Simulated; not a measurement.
**Dielectric response of NaI (001) films**

Wanted: ε of rocksalt NaI (001) by finite fields on slabs, and the band edges against the vacuum where run.

Calculated with an electronic-structure code; plane-wave DFT, PBE, built-in PAW, in the first sound run; inputs show where later runs differ.

### 1. The starting structure

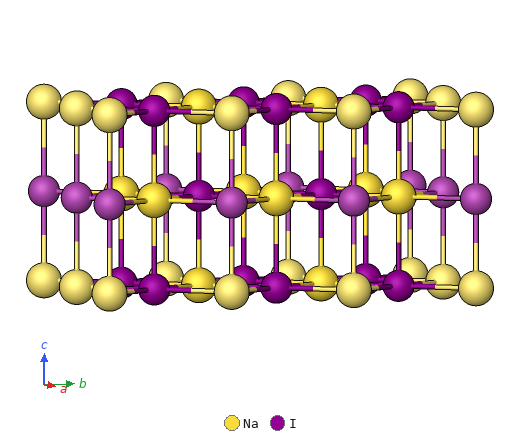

The starting structure, seen from the side, with the c axis up (sodium yellow, iodine purple). 1×2×1 cells are drawn. Some periodic images of atoms are drawn too.

The cell holds 6 atoms: 3 Na and 3 I. Cell: a = 4.575 Å, b = 4.575 Å, c = 24.470 Å, α = 90.0°, β = 90.0°, γ = 90.0°. It derives from NaI (rocksalt NaI). Vacuum lies along c.

### 2. Relaxation, 6 atoms, units 3

The structure is relaxed first, because levels and dipoles at a surface follow the positions of the outer atoms.

input.yaml

```yaml
crystal:
  lattice:
    - [4.57498087, 0.0, 0.0]
    - [0.0, 4.57498087, 0.0]
    - [0.0, 0.0, 24.47]
  atoms:
    - { symbol: Na, position: [0.5, 0.5, 0.3677973028] }
    - { symbol: I, position: [0.0, 0.0, 0.3677973028] }
    - { symbol: Na, position: [0.0, 0.0, 0.5] }
    - { symbol: I, position: [0.5, 0.5, 0.5] }
    - { symbol: Na, position: [0.5, 0.5, 0.6322026972] }
    - { symbol: I, position: [0.0, 0.0, 0.6322026972] }
kpoints:
  mp_grid: { grid: [6, 6, 1] }
hamiltonian:
  xc: pbe
scf:
  occupations: { method: fixed }
  convergence: { dr2_threshold: 1.0e-09 }
efield:
  axis: 3
  dipole_correction: true
  ramp_position: 0.97
  ramp_width: 0.06
relax:
  f_tol: 0.003
  max_steps: 100
output:
  write_potential: true
  write_density: true
  volumetric_format: npy
```

Launch:

```console
$ dft run input.yaml --threads 4 --pin off --max-ram 12288MiB --backend cpu --events-out ev --progress --plain --runs-dir out
```

Numbers of over 12 decimals in the logs are rounded to 6 here.

The program printed:

```text
Engine: dft, aarch64-unknown-linux-gnu
Pseudopotentials: kind: paw
Pseudopotential: Na, paw, valence charge 9, recommended cutoff 420 eV (normal), Na.paw
Pseudopotential: I, paw, valence charge 17, recommended cutoff 420 eV (normal), I.paw
Functional definition: PBE
  parameter kappa = 0.804
  parameter beta = 0.066725
  exchange = pbe_x(kappa = kappa, mu = beta*pi^2/3)
  correlation = pbe_c(beta = beta)
Crystal: 6 atoms, lattice volume = 512.168 Å³
Basis set: ecut = 420 eV, 10041 PW (Γ), exchange–correlation on 64×64×360 points (8 copies of the dense FFT grid, shifted against one another)
Bands: 47, of which v1, the nominal top of the filled ones, is band 39 counted from 1 (38 counted from 0)
Symmetry: 8 space group operations
k-points: 10 of 36
Non-local potential: Na, projectors of the file, l = 0: 3, l = 1: 2, l = 2: 1
Non-local potential: I, projectors of the file, l = 0: 2, l = 1: 2, l = 2: 2, l = 3: 2
PAW form: soft (Blöchl's): semilocal exchange-correlation on the pseudo side does not see the compensation charge
PAW one-centre angular grid: Na, 110 points (default); XC on 64 Gauss nodes
PAW one-centre angular grid: I, 590 points (default); XC on 64 Gauss nodes
Initial density: superposition of atomic densities (neutral atoms: chi_scale 0, normalization atom), corrected by the library's trained network
Initial wavefunctions: pseudopotential atomic-orbital guess
Functional: x = pbe(κ = 0.804, μ = 0.219515), c = pbe(β = 0.066725)
SCF iter   1: F=—  HF=-27005.395157 eV  |F-HF|=—  |Δ(HF+E_count)|=         —  Δρ=3.51e-4  dr2=2.03e-3  ethr=1.77e-3  p=0.000 e·Å  D=5.28e-14 V/Å  ΔV_dip=-0.00 eV  dr2_dipole=3.52e-10  V_vac-E_F(+/−)=5.78/5.78 eV  ⟨swp⟩=6.6  Hψ=1722  notcnv=0  defer=57
efield: sawtooth ramp at fractional position 0.9700 (set: `efield.ramp_position`, or a place that a band, a saddle search or an elastic batch's reference lends), width 0.0600; the density the first Hamiltonian is built on has a dipole p = 0.000 e·Å; the dipole correction subtracts the counter field D = 5.28e-14 V/Å, which shifts the + side's vacuum level by -0.00 eV against the − side's; the planar-averaged density in the ramp window peaks in size at 1.3e-5 e/Å³
preconditioner: auto → Resta (q_TF=auto, 1.994 Å⁻¹)  ε∞=1.7  [insulator: Δε(μ)=3.669 eV  Ē_g=9.361 eV  n_scr=70 (ndim 8)  ℏωp=8.0 eV  f_vac=0.591  ε∞_Penn≈1.7  vacuum switching on, ρ_ref=6.4e-3 e/Å³]
SCF iter   2: F=—  HF=-27005.395279 eV  |F-HF|=—  |Δ(HF+E_count)|=   1.22e-4  Δρ=2.00e-4  dr2=4.23e-4  ethr=2.60e-6  p=0.000 e·Å  D=3.64e-6 V/Å  ΔV_dip=-0.00 eV  dr2_dipole=2.16e-9  V_vac-E_F(+/−)=5.71/5.71 eV  ⟨swp⟩=3.8  Hψ=979  notcnv=0  defer=60
density mixer auto → msr1: gapped (density of states about μ 0.00 of a free-electron gas's, 70 screened modes)
SCF iter   3: F=—  HF=-27005.395728 eV  |F-HF|=—  |Δ(HF+E_count)|=   4.49e-4  Δρ=6.19e-5  dr2=3.43e-5  ethr=5.42e-7  p=-0.000 e·Å  D=-1.93e-5 V/Å  ΔV_dip=0.00 eV  dr2_dipole=9.78e-9  V_vac-E_F(+/−)=5.68/5.68 eV  ⟨swp⟩=3.2  Hψ=603  notcnv=0  defer=60
SCF iter   4: F=—  HF=-27005.395771 eV  |F-HF|=—  |Δ(HF+E_count)|=   4.28e-5  Δρ=2.05e-5  dr2=3.06e-6  ethr=4.40e-8  p=0.000 e·Å  D=1.16e-5 V/Å  ΔV_dip=-0.00 eV  dr2_dipole=2.22e-9  V_vac-E_F(+/−)=5.67/5.67 eV  ⟨swp⟩=2.6  Hψ=798  notcnv=0  defer=60
SCF iter   5: F=—  HF=-27005.395901 eV  |F-HF|=—  |Δ(HF+E_count)|=   1.30e-4  Δρ=5.47e-6  dr2=2.45e-7  ethr=3.92e-9  p=-0.000 e·Å  D=-1.20e-5 V/Å  ΔV_dip=0.00 eV  dr2_dipole=3.18e-9  V_vac-E_F(+/−)=5.67/5.67 eV  ⟨swp⟩=2.3  Hψ=662  notcnv=0  defer=60
SCF iter   6: F=—  HF=-27005.395901 eV  |F-HF|=—  |Δ(HF+E_count)|=   1.01e-7  Δρ=1.69e-6  dr2=1.66e-8  ethr=3.14e-10  p=0.000 e·Å  D=7.69e-6 V/Å  ΔV_dip=-0.00 eV  dr2_dipole=1.35e-9  V_vac-E_F(+/−)=5.67/5.67 eV  ⟨swp⟩=2.0  Hψ=825  notcnv=0  defer=60
SCF iter   7: F=—  HF=-27005.395901 eV  |F-HF|=—  |Δ(HF+E_count)|=   1.32e-7  Δρ=4.21e-7  dr2=1.85e-9  ethr=2.13e-11  p=-0.000 e·Å  D=-3.89e-6 V/Å  ΔV_dip=0.00 eV  dr2_dipole=3.45e-10  V_vac-E_F(+/−)=5.67/5.67 eV  ⟨swp⟩=2.1  Hψ=797  notcnv=0  defer=60
SCF iter   8: F=-27005.395901 eV  HF=-27005.395901 eV  |F-HF|=8.07e-9  |Δ(HF+E_count)|=   2.18e-8  Δρ=1.67e-7  dr2=2.75e-10  ethr=1.28e-12  p=0.000 e·Å  D=1.53e-6 V/Å  ΔV_dip=-0.00 eV  dr2_dipole=5.83e-11  V_vac-E_F(+/−)=5.67/5.67 eV  ⟨swp⟩=8.0  Hψ=2440  notcnv=0
SCF 1 converged in 8 iterations: F = -27005.395901 eV  dr2 = 2.75e-10
  greatest PAW one-centre occupation: 0.999 electrons in one spin orbital (limit 2), on the Na atom at site 4 (counted from 0), in its partial waves of l = 0
relax step   1: F+E_penalty+E_count = -27005.39590114 eV  Δ(F+E_penalty+E_count) = +0.000e0 eV  max|allowed force component| = 1.708e-1 eV/Å  Δτ_max = 0.0000 Å  (8 SCF iters, accepted)
Initial density: handed on by an earlier stage of this run
Initial wavefunctions: those handed on with the density
iter 1 solved again at ethr=2.52e-5 eV; its pass at ethr=3.10e-3 eV (dr2=1.96e-2 eV) is discarded
SCF iter   1: F=—  HF=-27005.423617 eV  |F-HF|=—  |Δ(HF+E_count)|=         —  Δρ=6.24e-4  dr2=1.78e-2  ethr=2.52e-5  p=0.000 e·Å  D=1.53e-6 V/Å  ΔV_dip=-0.00 eV  dr2_dipole=9.33e-11  V_vac-E_F(+/−)=5.70/5.70 eV  ⟨swp⟩=2.8  Hψ=1615  notcnv=0  defer=56
efield: sawtooth ramp at fractional position 0.9700 (set: `efield.ramp_position`, or a place that a band, a saddle search or an elastic batch's reference lends), width 0.0600; the density the first Hamiltonian is built on has a dipole p = 0.000 e·Å; the dipole correction subtracts the counter field D = 1.53e-6 V/Å, which shifts the + side's vacuum level by -0.00 eV against the − side's; the planar-averaged density in the ramp window peaks in size at 1.0e-5 e/Å³
preconditioner: auto → Resta (q_TF=auto, 1.994 Å⁻¹)  ε∞=1.7  [insulator: Δε(μ)=3.696 eV  Ē_g=9.351 eV  n_scr=70 (ndim 8)  ℏωp=8.0 eV  f_vac=0.589  ε∞_Penn≈1.7  vacuum switching on, ρ_ref=6.3e-3 e/Å³]
SCF iter   2: F=—  HF=-27005.419198 eV  |F-HF|=—  |Δ(HF+E_count)|=   4.42e-3  Δρ=3.53e-4  dr2=9.80e-4  ethr=2.28e-5  p=-0.000 e·Å  D=-8.78e-7 V/Å  ΔV_dip=0.00 eV  dr2_dipole=4.81e-12  V_vac-E_F(+/−)=5.87/5.87 eV  ⟨swp⟩=4.2  Hψ=597  notcnv=0  defer=60  κ⁻¹=1.0e0(r=1)
density mixer auto → broyden: gapped, where msr1 would fit the directions that read negative (density of states about μ 0.00 of a free-electron gas's, 70 screened modes)
SCF iter   3: F=—  HF=-27005.419041 eV  |F-HF|=—  |Δ(HF+E_count)|=   1.57e-4  Δρ=1.51e-4  dr2=2.22e-4  ethr=1.26e-6  p=-0.000 e·Å  D=-3.47e-7 V/Å  ΔV_dip=0.00 eV  dr2_dipole=2.50e-13  V_vac-E_F(+/−)=5.88/5.88 eV  ⟨swp⟩=2.0  Hψ=748  notcnv=0  defer=60  κ⁻¹=1.9e-2(r=2)
SCF iter   4: F=—  HF=-27005.419015 eV  |F-HF|=—  |Δ(HF+E_count)|=   2.60e-5  Δρ=4.20e-5  dr2=9.38e-6  ethr=2.85e-7  p=-0.000 e·Å  D=-5.31e-7 V/Å  ΔV_dip=0.00 eV  dr2_dipole=1.35e-14  V_vac-E_F(+/−)=5.91/5.91 eV  ⟨swp⟩=2.2  Hψ=578  notcnv=0  defer=60  κ⁻¹=6.4e-4(r=3)
SCF iter   5: F=—  HF=-27005.419013 eV  |F-HF|=—  |Δ(HF+E_count)|=   2.86e-6  Δρ=1.36e-5  dr2=5.93e-7  ethr=1.20e-8  p=-0.000 e·Å  D=-4.91e-7 V/Å  ΔV_dip=0.00 eV  dr2_dipole=2.80e-16  V_vac-E_F(+/−)=5.91/5.91 eV  ⟨swp⟩=2.0  Hψ=751  notcnv=0  defer=59  κ⁻¹=3.4e-5(r=4)
SCF iter   6: F=—  HF=-27005.419134 eV  |F-HF|=—  |Δ(HF+E_count)|=   1.22e-4  Δρ=4.00e-6  dr2=5.88e-8  ethr=7.60e-10  p=-0.000 e·Å  D=-4.99e-7 V/Å  ΔV_dip=0.00 eV  dr2_dipole=1.32e-14  V_vac-E_F(+/−)=5.91/5.91 eV  ⟨swp⟩=2.0  Hψ=577  notcnv=0  defer=58  κ⁻¹=5.0e-6(r=5)
SCF iter   7: F=—  HF=-27005.419135 eV  |F-HF|=—  |Δ(HF+E_count)|=   4.08e-8  Δρ=6.84e-7  dr2=1.51e-9  ethr=7.54e-11  p=-0.000 e·Å  D=-4.62e-7 V/Å  ΔV_dip=0.00 eV  dr2_dipole=1.14e-14  V_vac-E_F(+/−)=5.91/5.91 eV  ⟨swp⟩=2.0  Hψ=568  notcnv=0  defer=58  κ⁻¹=1.2e-7(r=6)
SCF iter   8: F=-27005.419135 eV  HF=-27005.419135 eV  |F-HF|=2.10e-9  |Δ(HF+E_count)|=   1.27e-8  Δρ=2.35e-7  dr2=2.47e-10  ethr=1.28e-12  p=-0.000 e·Å  D=-5.01e-7 V/Å  ΔV_dip=0.00 eV  dr2_dipole=3.69e-13  V_vac-E_F(+/−)=5.91/5.91 eV  ⟨swp⟩=7.6  Hψ=2477  notcnv=0
SCF 2 converged in 8 iterations: F = -27005.419135 eV  dr2 = 2.47e-10
relax step   2: F+E_penalty+E_count = -27005.41913453 eV  Δ(F+E_penalty+E_count) = -2.323e-2 eV  max|allowed force component| = 5.848e-2 eV/Å  Δτ_max = 0.0676 Å  (8 SCF iters, accepted)
SCF iter   1: F=—  HF=-27005.423603 eV  |F-HF|=—  |Δ(HF+E_count)|=         —  Δρ=3.37e-4  dr2=5.20e-3  ethr=6.45e-5  p=-0.000 e·Å  D=-5.01e-7 V/Å  ΔV_dip=0.00 eV  dr2_dipole=1.09e-11  V_vac-E_F(+/−)=5.92/5.92 eV  ⟨swp⟩=6.7  Hψ=1013  notcnv=0  defer=60
efield: sawtooth ramp at fractional position 0.9700 (set: `efield.ramp_position`, or a place that a band, a saddle search or an elastic batch's reference lends), width 0.0600; the density the first Hamiltonian is built on has a dipole p = -0.000 e·Å; the dipole correction subtracts the counter field D = -5.01e-7 V/Å, which shifts the + side's vacuum level by +0.00 eV against the − side's; the planar-averaged density in the ramp window peaks in size at 6.9e-6 e/Å³
preconditioner: auto → Resta (q_TF=auto, 1.994 Å⁻¹)  ε∞=1.7  [insulator: Δε(μ)=3.755 eV  Ē_g=9.377 eV  n_scr=70 (ndim 8)  ℏωp=8.0 eV  f_vac=0.587  ε∞_Penn≈1.7  vacuum switching on, ρ_ref=6.4e-3 e/Å³]
SCF iter   2: F=—  HF=-27005.422336 eV  |F-HF|=—  |Δ(HF+E_count)|=   1.27e-3  Δρ=2.01e-4  dr2=3.19e-4  ethr=6.66e-6  p=0.000 e·Å  D=3.21e-7 V/Å  ΔV_dip=-0.00 eV  dr2_dipole=4.31e-13  V_vac-E_F(+/−)=6.00/6.00 eV  ⟨swp⟩=3.7  Hψ=678  notcnv=0  defer=60  κ⁻¹=1.0e0(r=1)
density mixer auto → broyden: gapped, where msr1 would fit the directions that read negative (density of states about μ 0.00 of a free-electron gas's, 70 screened modes)
SCF iter   3: F=—  HF=-27005.422278 eV  |F-HF|=—  |Δ(HF+E_count)|=   5.86e-5  Δρ=8.43e-5  dr2=6.79e-5  ethr=4.10e-7  p=0.000 e·Å  D=4.92e-7 V/Å  ΔV_dip=-0.00 eV  dr2_dipole=1.21e-13  V_vac-E_F(+/−)=6.00/6.00 eV  ⟨swp⟩=2.0  Hψ=723  notcnv=0  defer=60  κ⁻¹=1.9e-2(r=2)
SCF iter   4: F=—  HF=-27005.422267 eV  |F-HF|=—  |Δ(HF+E_count)|=   1.05e-5  Δρ=2.34e-5  dr2=2.93e-6  ethr=8.70e-8  p=0.000 e·Å  D=3.60e-7 V/Å  ΔV_dip=-0.00 eV  dr2_dipole=2.48e-13  V_vac-E_F(+/−)=6.02/6.02 eV  ⟨swp⟩=2.0  Hψ=555  notcnv=0  defer=59  κ⁻¹=6.9e-4(r=3)
SCF iter   5: F=—  HF=-27005.422388 eV  |F-HF|=—  |Δ(HF+E_count)|=   1.21e-4  Δρ=7.71e-6  dr2=1.96e-7  ethr=3.76e-9  p=0.000 e·Å  D=5.61e-7 V/Å  ΔV_dip=-0.00 eV  dr2_dipole=1.04e-13  V_vac-E_F(+/−)=6.02/6.02 eV  ⟨swp⟩=2.0  Hψ=758  notcnv=0  defer=57  κ⁻¹=2.5e-5(r=4)
SCF iter   6: F=—  HF=-27005.422389 eV  |F-HF|=—  |Δ(HF+E_count)|=   2.66e-7  Δρ=1.78e-6  dr2=1.66e-8  ethr=2.52e-10  p=0.000 e·Å  D=4.25e-7 V/Å  ΔV_dip=-0.00 eV  dr2_dipole=3.37e-14  V_vac-E_F(+/−)=6.02/6.02 eV  ⟨swp⟩=3.0  Hψ=851  notcnv=0  defer=57  κ⁻¹=2.1e-6(r=5)
SCF iter   7: F=-27005.422389 eV  HF=-27005.422389 eV  |F-HF|=6.32e-9  |Δ(HF+E_count)|=   3.32e-9  Δρ=3.88e-7  dr2=4.70e-10  ethr=1.28e-12  p=0.000 e·Å  D=4.68e-7 V/Å  ΔV_dip=-0.00 eV  dr2_dipole=3.97e-13  V_vac-E_F(+/−)=6.02/6.02 eV  ⟨swp⟩=6.2  Hψ=2659  notcnv=0
SCF 3 converged in 7 iterations: F = -27005.422389 eV  dr2 = 4.70e-10
relax step   3: F+E_penalty+E_count = -27005.42238863 eV  Δ(F+E_penalty+E_count) = -3.254e-3 eV  max|allowed force component| = 2.860e-3 eV/Å  Δτ_max = 0.0355 Å  (7 SCF iters, accepted)
NSCF: frozen V_eff on 10 k-points
the band table was solved once a step of the walk had ended and its energy, with any forces and stress, was formed, with the checks that follow a solve (3002 applications of the Hamiltonian). They found nothing against the state; the energy, forces and stress were not computed again (output.eigenvalues in the input reference)
SCF converged after 7 iterations
Stability not checked: this state was not tested for a lower state beside it, because the mixer in use, unlike msr1, does not test its closes by its own steps (another_mixer; see scf.mixing.algorithm and scf.lower_state_search)
Free energy (F): -27005.422389 eV
Harris-Foulkes:  -27005.422389 eV  (|F-HF|=6.32e-9)
Internal energy: -27005.422389 eV  (E = F + TS)
E sigma→0 (E₀):  -27005.422389 eV
Fermi energy:    -2.442083 eV
Dipole field:    D = -0.000000 V/Å  (p = -0.000000 e·Å, saw-weighted, corrected)
Work function:   Φ+ = 6.0182 eV   Φ− = 6.0182 eV
Levels:          The Fermi level and band energies are counted from a zero that moves with the ramp; work functions are not
--- Per-component energies (eV) ---
  E_band       = -2261.944562
  E_kinetic    = 928.240036
  E_local      = -50900.481738  (includes V_loc(G=0)·N_el)
  E_nonlocal   = 74.733580
  E_hartree    = 24772.955442
  E_xc         = -501.185691
  E_vxc        = -536.112343  (∫ρ·V_xc dr)
  E_paw        = -15241.028465  (= ΣΔE_a)
  E_vpaw       = -1374.235789  (= ΣTr[D̂ρ^β])
  E_aug_tail   = -0.000130  (compensation charges beyond the density's cutoff)
  E_efield     = 0.000000  (sawtooth field / dipole correction)
  E_vefield    = -0.000000  (∫n·V_field dr)
  E_ewald      = 13861.344579
  E_smearing   = -0.000000  (= −TS)
  E_closure    = 0.000000  (closes the sum)
  Σ components = -27005.422389   (vs F -27005.422389, Δ=0.00e0)
--- Forces (eV/Å), atoms counted from 1 ---
  atom   1  Na     0.00000000     0.00000000    -0.00182099
  atom   2  I      0.00000000     0.00000000    -0.00285740
  atom   3  Na     0.00000000     0.00000000    -0.00000185
  atom   4  I      0.00000000     0.00000000     0.00000365
  atom   5  Na     0.00000000     0.00000000     0.00181716
  atom   6  I      0.00000000     0.00000000     0.00285952
  max |Σ_I F_I| component: 9.29e-8 eV/Å
--- Band table (eV; the first three rows and the last of 10) ---
  k-point 0: bands = [... 35 lower, -2.5964, -2.5964, -2.4432, -2.4432, 1.3253, 1.9632, 2.3889, 3.2804, ... 4 higher]
  k-point 1: bands = [... 35 lower, -2.7407, -2.5669, -2.5242, -2.4421, 1.8479, 2.2666, 2.7470, 3.4219, ... 4 higher]
  k-point 2: bands = [... 35 lower, -2.6936, -2.6718, -2.5060, -2.4549, 2.6990, 2.8098, 3.0085, 3.7508, ... 4 higher]
  k-point 9: bands = [... 35 lower, -3.3024, -3.3024, -2.8002, -2.7079, 2.1590, 2.6246, 2.6512, 3.6025, ... 4 higher]
--- Relaxed structure (3 steps of the walk, 3 accepted, 0 SCFs on fresh bases) ---
  F+E_penalty+E_count = -27005.42238863 eV   max|allowed force component| = 2.860e-3 eV/Å
  atoms:
    - { symbol: Na, position: [0.500000, 0.500000, 0.370542] }
    - { symbol: I, position: [0, 0.0, 0.363584] }
    - { symbol: Na, position: [0, 0.0, 0.500000] }
    - { symbol: I, position: [0.500000, 0.500000, 0.500000] }
    - { symbol: Na, position: [0.500000, 0.500000, 0.629458] }
    - { symbol: I, position: [0, 0.0, 0.636416] }
```

The job ended after 15 s (4 threads of Arm Neoverse V2, shared host; peak memory 0.88 GiB).

The steps of the relaxation:

```
step  energy less that of the first step (eV)  largest force component (eV/Å)
   1                                   0.0000                          0.1708
   2                                  -0.0232                          0.0585
   3                                  -0.0265                          0.0029
```

Forces are held to the 8 operations that the run works with; a distortion that breaks them can't arise in this run.

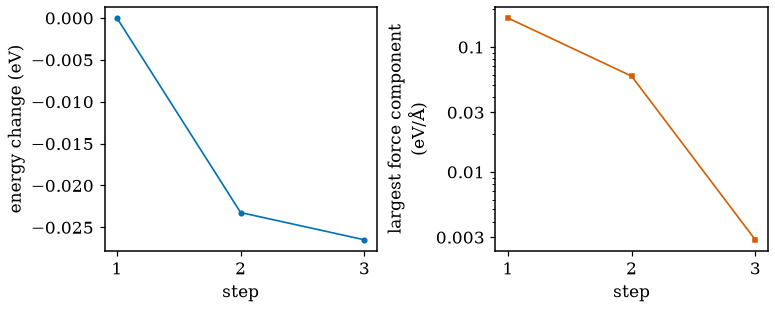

Energy and largest force along the relaxation.

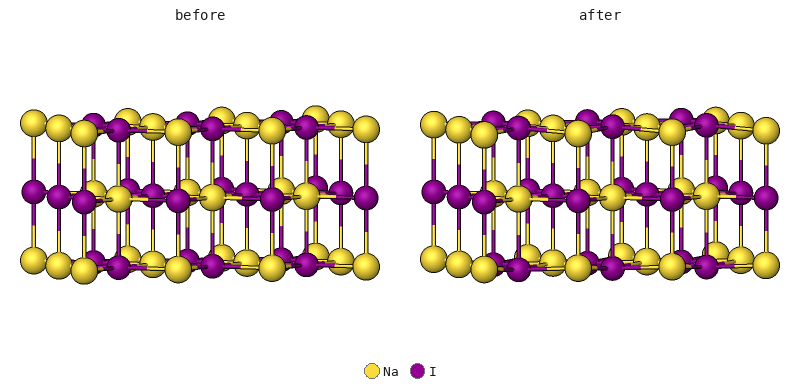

The structure before and after the relaxation, drawn at the same scale.

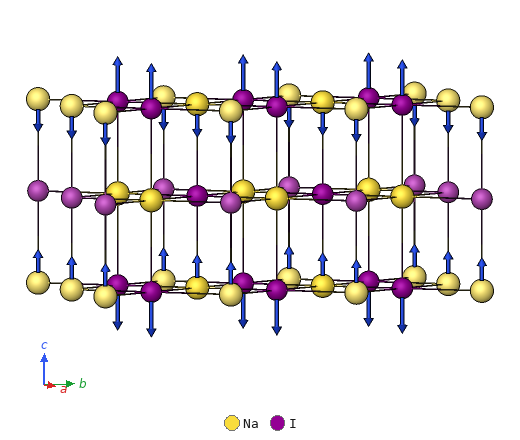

Displacements in the relaxation, exaggerated; the longest in the cell stands for 0.10 Å. 1×2×1 cells are drawn. Some periodic images of atoms are drawn too.

The atoms that moved most (Å):

```
atom     dx     dy      dz  length
  I2  0.000  0.000  -0.103   0.103
  I6  0.000  0.000   0.103   0.103
 Na1  0.000  0.000   0.067   0.067
 Na5  0.000  0.000  -0.067   0.067
```

Final coordinates:

```xyz
6
Lattice="4.5750 0.0000 0.0000 0.0000 4.5750 0.0000 0.0000 0.0000 24.4700" Properties=species:S:1:pos:R:3
Na    2.2875    2.2875    9.0672
I     0.0000    0.0000    8.8969
Na    0.0000    0.0000   12.2350
I     2.2875    2.2875   12.2350
Na    2.2875    2.2875   15.4028
I     0.0000    0.0000   15.5731
```

This step gave:

```yaml
gap_on_the_k_mesh: 3.767 eV
dipole_along_the_normal: -1.74e-7 e·Å
ionisation_energy_upper_face: 6.018 eV
electron_affinity_upper_face: 2.251 eV
```

Running mean over 3.235 Å of the planar mean; the ramp of the sawtooth is left out. Electron's electrostatic potential energy less the highest filled level against z:

```
z (Å)  electron's electrostatic potential energy less the highest filled level (eV)
    3                                                                          6.02
    4                                                                          6.02
    5                                                                          6.01
    6                                                                          5.88
    7                                                                          4.58
    8                                                                          2.01
    9                                                                          1.34
   10                                                                          1.39
   11                                                                          1.32
   12                                                                          1.24
   13                                                                          1.30
   14                                                                          1.31
   15                                                                          1.34
   16                                                                          1.49
   17                                                                          3.35
   18                                                                          5.53
   19                                                                          5.99
   20                                                                          6.02
   21                                                                          6.02
```

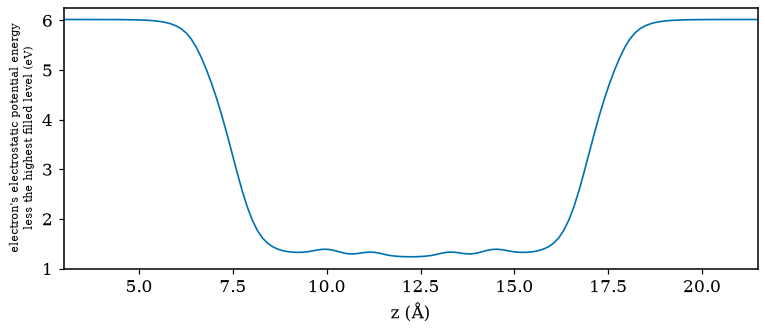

Electron's electrostatic potential energy less the highest filled level against z.

The relaxation took 3 steps and lowered the energy by 0.026 eV; the largest force on the free atoms ends at 0.0029 eV/Å.

The gap is 3.77 eV, with the valence edge 6.02 eV and the conduction edge 2.25 eV under the upper vacuum level.

[end of part 1 of 5]

[Logs are printed without paths, hosts, clocks, repeated set-up lines and the standing remarks that a program may print on its own settings, such as how far it seeks lower states.]

[Hosts, paths, dates, database ids (printed as entryN), source tags and the programs' standing remarks are cut or masked in the printed files.]

[Maps of the electrostatic potential energy from the program leave out the sawtooth potential of an applied field or a dipole correction, so their vacuum need not be flat; planar profiles and work functions include it.]
